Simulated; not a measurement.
# alpha-In₂S₃ ferroelectric layer monolayer: electron bands

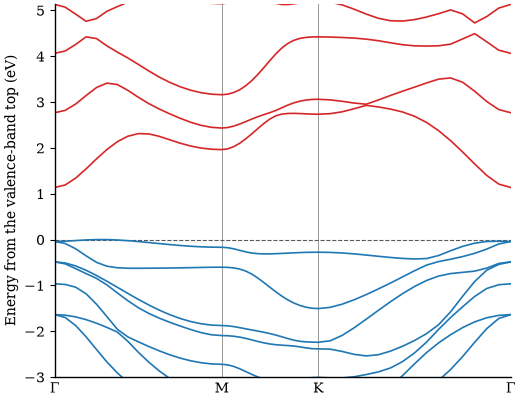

Alpha-In₂S₃ ferroelectric layer monolayer, with a = 3.823 Å in the plane. These bands were computed with LDA (a plane-wave cutoff of 420 eV and 12 × 12 × 1 k-points). Zero is the top of the valence band.

On the lines shown, the highest filled state is between Γ and M (about 25 % of the way from Γ), the lowest empty one at Γ. The gap between them is 1.14 eV and indirect; the smallest vertical gap is 1.18 eV, at Γ. LDA as a rule gives too small a gap, so the measured one is probably larger. Spin–orbit coupling is left out.

| point | highest filled (eV) | lowest empty (eV) | difference (eV) |
| --- | --- | --- | --- |
| Γ | −0.04 | 1.14 | 1.18 |
| M | −0.17 | 1.96 | 2.13 |
| K | −0.28 | 2.74 | 3.01 |

The run (SCF, bands and DOS, LDA, In2S3, 5 atoms, k-mesh 12×12×1, cutoff 420 eV) took 28 s on 4 threads of AMD EPYC 7R43 (Zen 3), shared host.
